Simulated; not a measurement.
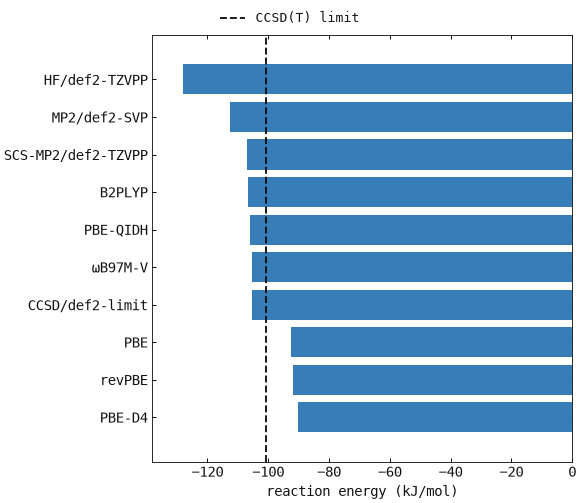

Electronic reaction energy of B₂H₄SO₂ (OB(O)BS) + NH₃ (N) → BNH₄O₂ (NB(O)O) + BH₃S (BS) (SMILES in brackets) at several levels (functionals in def2-TZVPP unless a basis is named), isolated molecules at PBE0-D4 triple-zeta geometries, minima by their frequencies, no zero-point or thermal terms. The line is frozen-core CCSD(T) at the basis limit (MP2 extrapolated from triple and quadruple zeta, plus CCSD(T) less MP2 in a smaller set). B2PLYP and PBE-QIDH hold a correlation term that converges slowly with the basis, so part of the distance to the limit is basis error. No dispersion term is added to B2PLYP, PBE-QIDH, PBE and revPBE. The distance of MP2/def2-SVP and SCS-MP2/def2-TZVPP to the limit includes basis error.

### What do zero-point energy and temperature add?

Zero-point change −2.6 kJ/mol; at 298.15 K and 1 bar the CCSD(T) limit plus thermal terms gives an enthalpy of reaction of −105.6 and a free energy of −108.0 kJ/mol (harmonic PBE0-D4 modes, ideal gas).

### Give the values.

```
             level  kJ/mol  less CCSD(T) limit
     HF/def2-TZVPP  −128.0               −27.2
      MP2/def2-SVP  −112.5               −11.7
SCS-MP2/def2-TZVPP  −106.8                −6.0
            B2PLYP  −106.6                −5.8
          PBE-QIDH  −105.9                −5.1
           ωB97M-V  −105.5                −4.7
   CCSD/def2-limit  −105.2                −4.4
               PBE   −92.6                 8.2
            revPBE   −91.8                 9.0
            PBE-D4   −90.2                10.7
     CCSD(T) limit  −100.8                 0.0
```

Known limits of this run: one conformer of each flexible molecule.
